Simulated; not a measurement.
**MgN2O: single-point calculation**

System: MgN2O (slab, 4 atoms in the cell).
Method: DFT, PBE, dispersion d3bj, plane waves, PAW, PAW set soft_1, no spin polarisation.

Figures and captions count atoms from 1; the log counts them from 0 in places.

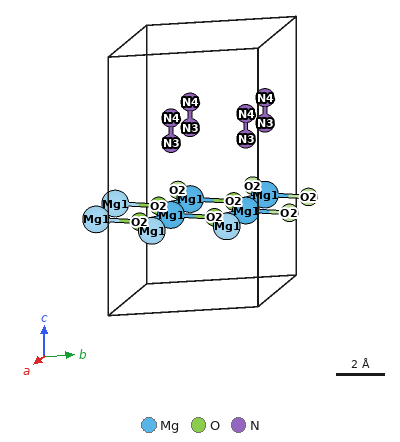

*The structure (ball-and-stick view of the 2 × 2 repeat of the cell, with the vacuum cut short, seen slightly off an axis; neighbours outside the cell are drawn fainter; atoms are numbered from 1 in the order of the input).*

Near neighbours in the crystal (not all of them lie inside the picture): Mg has 3 O at 1.90 Å; O has 3 Mg at 1.90 Å; N has 1 N at 1.10 Å.

### The input
```yaml
crystal:
  lattice:
    - [3.2945171183, 0.0, 0.0]
    - [-1.6472585592, 2.8531355176, 0.0]
    - [0.0, 0.0, 18.8]
  atoms:
    - { symbol: Mg, position: [0.3333333333, 0.6666666667, 0.2127659574] }
    - { symbol: O, position: [0.6666666667, 0.3333333333, 0.2127659574] }
    - { symbol: "N", position: [0.3333333333, 0.6666666667, 0.3776595745] }
    - { symbol: "N", position: [0.3333333333, 0.6666666667, 0.4361702128] }
basis:
  ecutrho_ratio: 6
kpoints:
  mp_grid: { grid: [9, 9, 1] }
hamiltonian:
  xc: pbe
  pseudopotentials: { kind: paw, paw: { folder: soft_1 } }
  dispersion: d3bj
scf:
  occupations: { method: gaussian, width: 0.05 }
  convergence: { dr2_threshold: 1.0e-09 }
output:
  forces: true
  eigenvalues: true
efield:
  axis: 3
  dipole_correction: true
  ramp_width: 0.04
```

Launched with:
```bash
dft run input.yaml --threads 1 --pin off --max-ram 3072MiB --backend cpu --events-out ev --progress --plain --runs-dir out
```

### What the program printed
```
Engine: dft, aarch64-unknown-linux-gnu
Pseudopotentials: kind: paw
Pseudopotential: Mg, paw, valence charge 10, recommended cutoff 420 eV (normal), [file]
Pseudopotential: O, paw, valence charge 6, recommended cutoff 420 eV (normal), [file]
Pseudopotential: N, paw, valence charge 5, recommended cutoff 420 eV (normal), [file]
Functional definition: PBE
  parameter kappa = 0.804
  parameter beta = 0.06672455060314922
  exchange = pbe_x(kappa = kappa, mu = beta*pi^2/3)
  correlation = pbe_c(beta = beta)
Crystal: 4 atoms, lattice volume = 176.714 Å³
Basis set: ecut = 420 eV, 3519 PW (Γ), exchange–correlation on 54×54×320 points (8 copies of the dense FFT grid, shifted against one another)
Bands: 17, of which v1, the nominal top of the filled ones, is band 13 counted from 1 (12 counted from 0)
Symmetry: 6 space group operations
Space group: P3m1 (ITA 156), of the structure as read, at distance tolerance 5.6e-5 Å
k-points: 12 of 81 (time reversal used)
Non-local potential: Mg, projectors of the file, l = 0: 3, l = 1: 2, l = 2: 1
Non-local potential: O, projectors of the file, l = 0: 2, l = 1: 2, l = 2: 1
Non-local potential: N, projectors of the file, l = 0: 2, l = 1: 2, l = 2: 1
PAW form: soft (Blöchl's): semilocal exchange-correlation on the pseudo side does not see the compensation charge
PAW one-centre angular grid: Mg, 110 points (default); XC on 64 Gauss nodes
PAW one-centre angular grid: O, 110 points (default); XC on 64 Gauss nodes
PAW one-centre angular grid: N, 110 points (default); XC on 64 Gauss nodes
Initial density: superposition of atomic densities (neutral atoms: chi_scale 0, normalization atom)
Initial wavefunctions: pseudopotential atomic-orbital guess
Functional: x = pbe(κ = 0.804, μ = 0.2195149727645171), c = pbe(β = 0.06672455060314922)
SCF iter   1: F=—  HF=-3265.609599 eV  |F-HF|=—  |Δ(HF+E_count)|=         —  Δρ=8.54e-2  dr2=1.30e1  ethr=3.10e-3  p=0.000 e·Å  D=1.10e-6 V/Å  ΔV_dip=-0.00 eV  dr2_dipole=1.75e-3  V_vac-E_F(+/−)=8.58/8.58 eV  ⟨swp⟩=6.3  Hψ=1160  notcnv=0
efield: sawtooth ramp at fractional position 0.8045 (placed from the atoms, in the widest stretch of the axis that holds none; the zero of the levels goes with the place), width 0.0400; the density the first Hamiltonian is built on has a dipole p = 0.000 e·Å; the dipole correction subtracts the counter field D = 1.10e-6 V/Å, which shifts the + side's vacuum level by -0.00 eV against the − side's; the planar-averaged density in the ramp window peaks in size at 2.7e-6 e/Å³
preconditioner: auto → none  [insulator: Δε(μ)=7.478 eV  Ē_g=12.699 eV  σ=0.050 eV  W_gap=1.00  n_scr=10 (ndim 8)  ℏωp=11.2 eV  f_vac=0.583  D(μ)=0.00/eV (n_scr^D=0)  ε∞_Penn≈1.8]
SCF iter   2: F=—  HF=-3262.736830 eV  |F-HF|=—  |Δ(HF+E_count)|=    2.87e0  Δρ=6.88e-2  dr2=5.48e0  ethr=3.10e-3  p=0.029 e·Å  D=3.00e-2 V/Å  ΔV_dip=-0.56 eV  dr2_dipole=3.67e-2  V_vac-E_F(+/−)=3.53/4.09 eV  ⟨swp⟩=3.8  Hψ=598  notcnv=0
SCF iter   3: F=—  HF=-3261.688709 eV  |F-HF|=—  |Δ(HF+E_count)|=    1.05e0  Δρ=1.79e-2  dr2=5.57e-1  ethr=3.10e-3  p=-0.044 e·Å  D=-4.55e-2 V/Å  ΔV_dip=0.86 eV  dr2_dipole=1.84e-2  V_vac-E_F(+/−)=5.64/4.78 eV  ⟨swp⟩=3.1  Hψ=482  notcnv=0
SCF iter   4: F=—  HF=-3261.614830 eV  |F-HF|=—  |Δ(HF+E_count)|=   7.39e-2  Δρ=1.35e-2  dr2=4.22e-1  ethr=2.14e-3  p=0.069 e·Å  D=7.02e-2 V/Å  ΔV_dip=-1.32 eV  dr2_dipole=4.64e-2  V_vac-E_F(+/−)=3.81/5.13 eV  ⟨swp⟩=2.6  Hψ=465  notcnv=0
SCF iter   5: F=—  HF=-3261.552350 eV  |F-HF|=—  |Δ(HF+E_count)|=   6.25e-2  Δρ=5.96e-3  dr2=6.32e-2  ethr=1.62e-3  p=0.003 e·Å  D=3.51e-3 V/Å  ΔV_dip=-0.07 eV  dr2_dipole=7.19e-4  V_vac-E_F(+/−)=4.46/4.52 eV  ⟨swp⟩=2.5  Hψ=462  notcnv=0
SCF iter   6: F=—  HF=-3261.542204 eV  |F-HF|=—  |Δ(HF+E_count)|=   1.01e-2  Δρ=1.51e-3  dr2=2.91e-3  ethr=2.43e-4  p=0.004 e·Å  D=4.38e-3 V/Å  ΔV_dip=-0.08 eV  dr2_dipole=6.55e-7  V_vac-E_F(+/−)=4.41/4.49 eV  ⟨swp⟩=3.1  Hψ=322  notcnv=0
SCF iter   7: F=—  HF=-3261.541977 eV  |F-HF|=—  |Δ(HF+E_count)|=   2.27e-4  Δρ=4.30e-4  dr2=1.85e-4  ethr=1.12e-5  p=0.003 e·Å  D=3.00e-3 V/Å  ΔV_dip=-0.06 eV  dr2_dipole=1.15e-7  V_vac-E_F(+/−)=4.44/4.50 eV  ⟨swp⟩=2.1  Hψ=265  notcnv=0
SCF iter   8: F=—  HF=-3261.542068 eV  |F-HF|=—  |Δ(HF+E_count)|=   9.16e-5  Δρ=6.19e-5  dr2=4.25e-6  ethr=7.11e-7  p=0.002 e·Å  D=2.36e-3 V/Å  ΔV_dip=-0.04 eV  dr2_dipole=3.39e-9  V_vac-E_F(+/−)=4.45/4.49 eV  ⟨swp⟩=2.2  Hψ=285  notcnv=0
SCF iter   9: F=—  HF=-3261.542157 eV  |F-HF|=—  |Δ(HF+E_count)|=   8.83e-5  Δρ=1.53e-5  dr2=3.08e-7  ethr=1.63e-8  p=0.003 e·Å  D=2.63e-3 V/Å  ΔV_dip=-0.05 eV  dr2_dipole=7.69e-9  V_vac-E_F(+/−)=4.45/4.50 eV  ⟨swp⟩=2.0  Hψ=308  notcnv=0
SCF iter  10: F=—  HF=-3261.542157 eV  |F-HF|=—  |Δ(HF+E_count)|=   6.65e-7  Δρ=2.98e-6  dr2=1.33e-8  ethr=1.18e-9  p=0.002 e·Å  D=2.55e-3 V/Å  ΔV_dip=-0.05 eV  dr2_dipole=1.60e-10  V_vac-E_F(+/−)=4.45/4.50 eV  ⟨swp⟩=2.0  Hψ=303  notcnv=0
SCF iter  11: F=-3261.542157 eV  HF=-3261.542157 eV  |F-HF|=1.32e-11  |Δ(HF+E_count)|=   7.45e-9  Δρ=4.26e-7  dr2=1.57e-10  ethr=3.85e-12  p=0.002 e·Å  D=2.56e-3 V/Å  ΔV_dip=-0.05 eV  dr2_dipole=2.14e-12  V_vac-E_F(+/−)=4.45/4.50 eV  ⟨swp⟩=4.7  Hψ=1051  notcnv=0
SCF 1 converged in 11 iterations: F = -3261.542157 eV  dr2 = 1.57e-10
  greatest PAW one-centre occupation: 1.000 electrons in one spin orbital (limit 2), on the Mg atom at site 0 (counted from 0), in its partial waves of l = 1
```

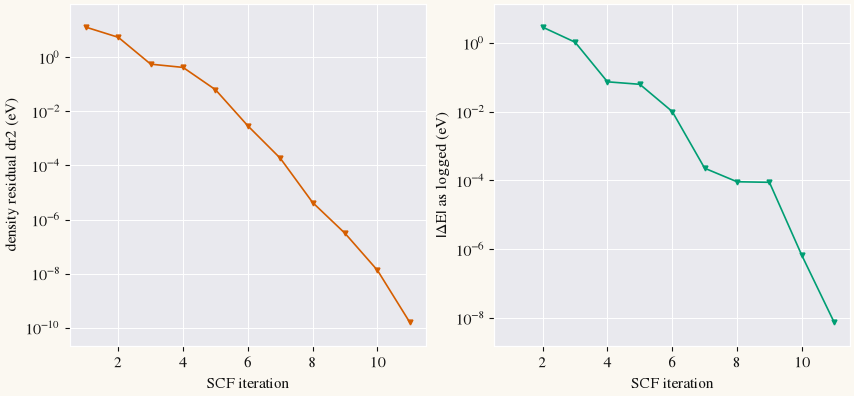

*Convergence of the self-consistent field: density residual dr2 and size of the energy change against the SCF iteration.*

The residual falls at every step.

```
SCF converged after 11 iterations
Free energy (F): -3261.542157 eV
Harris-Foulkes:  -3261.542157 eV  (|F-HF|=1.32e-11)
Internal energy: -3261.542157 eV  (E = F + TS)
E sigma→0 (E₀):  -3261.542157 eV
Fermi energy:    -1.844088 eV
Dipole field:    D = 0.002554 V/Å  (p = 0.002494 e·Å, saw-weighted, corrected)
Work function:   Φ+ = 4.4472 eV   Φ− = 4.4952 eV
Levels:          The Fermi level and band energies are counted from a zero that moves with the ramp; work functions are not
--- Per-component energies (eV) ---
  E_band       = -588.202804
  E_kinetic    = 486.684342
  E_local      = -12056.928262  (includes V_loc(G=0)·N_el)
  E_nonlocal   = 321.809506
  E_hartree    = 5528.254787
  E_xc         = -212.729494
  E_vxc        = -269.960262  (∫ρ·V_xc dr)
  E_paw        = -719.404720  (= ΣΔE_a)
  E_vpaw       = -126.363920  (= ΣTr[D̂ρ^β])
  E_aug_tail   = 0.000109  (compensation charges beyond the density's cutoff)
  E_efield     = 0.000003  (sawtooth field / dipole correction)
  E_vefield    = 0.046229  (∫n·V_field dr)
  E_ewald      = 3391.111355
  E_disp       = -0.339784  (pairwise vdW)
  E_smearing   = -0.000000  (= −TS)
  E_closure    = 0.000000  (closes the sum)
  Σ components = -3261.542157   (vs F -3261.542157, Δ=0.00e0)
--- Forces (eV/Å), atoms counted from 1 ---
  atom   1  Mg     0.00000000    -0.00000000     0.08747637
  atom   2  O      0.00000000     0.00000000    -0.01040303
  atom   3  N     -0.00000000     0.00000000    -0.34029528
  atom   4  N      0.00000000    -0.00000000     0.26319976
  max |Σ_I F_I| component: 2.22e-5 eV/Å
--- Band table (eV; the first three rows and the last of 12) ---
  k-point 0: bands = ["-74.8975", "-41.7914", "-41.5818", "-41.5818", "-26.2518", "-18.2407", "-11.7970", "-8.9473", "-8.9473", "-8.6994", "-3.7648", "-3.2180", "-3.2180", "0.8605", "0.9543", "0.9543", "2.3134"]
  k-point 1: bands = ["-74.8973", "-41.7911", "-41.5856", "-41.5827", "-26.2331", "-18.1907", "-11.7453", "-9.2350", "-8.9805", "-8.4988", "-3.6902", "-3.5303", "-3.2455", "0.6698", "0.9148", "1.2435", "2.5569"]
  k-point 2: bands = ["-74.8968", "-41.7903", "-41.5952", "-41.5849", "-26.1851", "-18.0617", "-11.6104", "-9.6570", "-9.0632", "-8.2869", "-4.1904", "-3.4798", "-3.3140", "0.1239", "0.8165", "2.0664", "3.2369"]
  k-point 11: bands = ["-74.8956", "-41.7884", "-41.6095", "-41.5988", "-26.0673", "-17.7413", "-11.2616", "-9.8753", "-9.8741", "-7.9580", "-4.5654", "-4.4670", "-2.9234", "-0.2828", "-0.2499", "5.9368", "6.1434"]
```

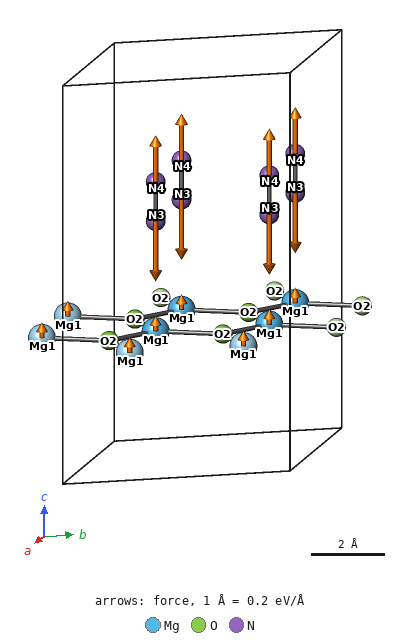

*Forces on the atoms as orange arrows (ball-and-stick view of the 2 × 2 repeat of the cell, with the vacuum cut short, seen slightly off an axis; neighbours outside the cell are drawn fainter; atoms are numbered from 1 in the order of the input); the smallest are left out.*

The largest act on N3 (0.34 eV/Å); N4 (0.26 eV/Å). The geometry is not a stationary point of this energy.

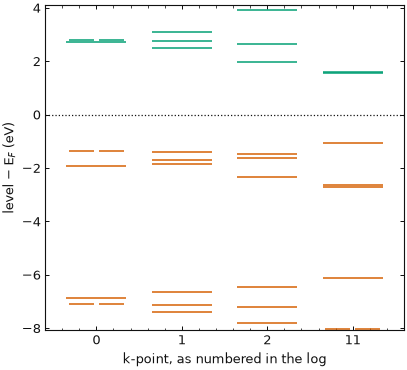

*Kohn–Sham levels near the Fermi level (dotted) at the few k-points that the log prints; levels within 0.02 eV of each other stand side by side.*

Among these points the highest filled and lowest empty levels are 2.64 eV apart; the gap on the full mesh, 2.16 eV, has an edge at a point that isn't printed.

### Results in brief

```json
{"quantity": "outcome", "value": "converged"}
{"quantity": "electrons treated", "value": "26"}
{"quantity": "free energy", "value": "−3261.5422 eV"}
{"quantity": "Fermi energy", "value": "−1.844 eV"}
{"quantity": "gap on the k-point mesh", "value": "2.16 eV"}
{"quantity": "largest force (length of the vector)", "value": "0.340 eV/Å"}
{"quantity": "hardware", "value": "1 thread of Arm Neoverse V1, 24 GiB of memory available, shared host"}
{"quantity": "wall time", "value": "5.8 s"}
{"quantity": "peak memory", "value": "0.37 GiB"}
```

Settings chosen away from the usual ones: scf.convergence.dr2_threshold set to 1e-09; basis.ecutrho_ratio set to 6; basis.ecutwfc removed.
